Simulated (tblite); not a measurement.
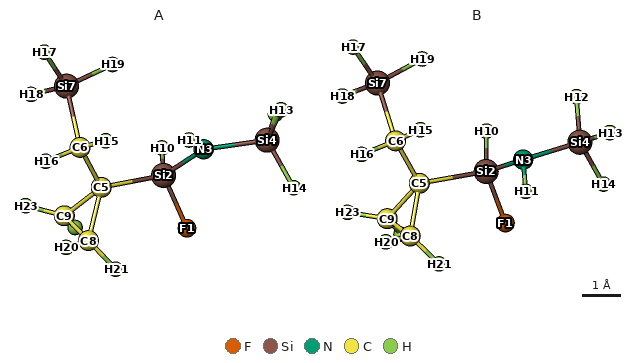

Two geometries of C₄H₁₄FNSi₃, drawn at one scale. One is the start of a relaxation, the other its converged end. The picture is a ball-and-stick view, seen face on.

Level of theory: tblite 0.8.0, GFN2-xTB geometry optimisation, gas phase. 

### Which of the two is the end point?

Structure A is the relaxed one. The energy falls by 0.545 eV in 171 geometry steps. The largest move after the best rigid fit is that of an H atom, 1.47 Å. Largest moves by element: H 1.47 Å, N 0.44 Å, Si 0.27 Å, C 0.23 Å, F 0.15 Å. Among the contacts that change: Si–Si 2.755 → 3.096 Å, C–Si 1.948 → 1.879 Å, N–Si 1.689 → 1.736 Å, H–Si 1.490 → 1.467 Å. Among the angles between lasting bonds that change: Si–N–Si 108.5° → 127.4°, F–Si–H 112.0° → 102.3°, Si–N–H 107.4° → 116.4°. Among other motions, torsion angles change about C–Si by about 20°. Cost: 3.2 s on 1 thread of Arm Neoverse N1, on a shared host.
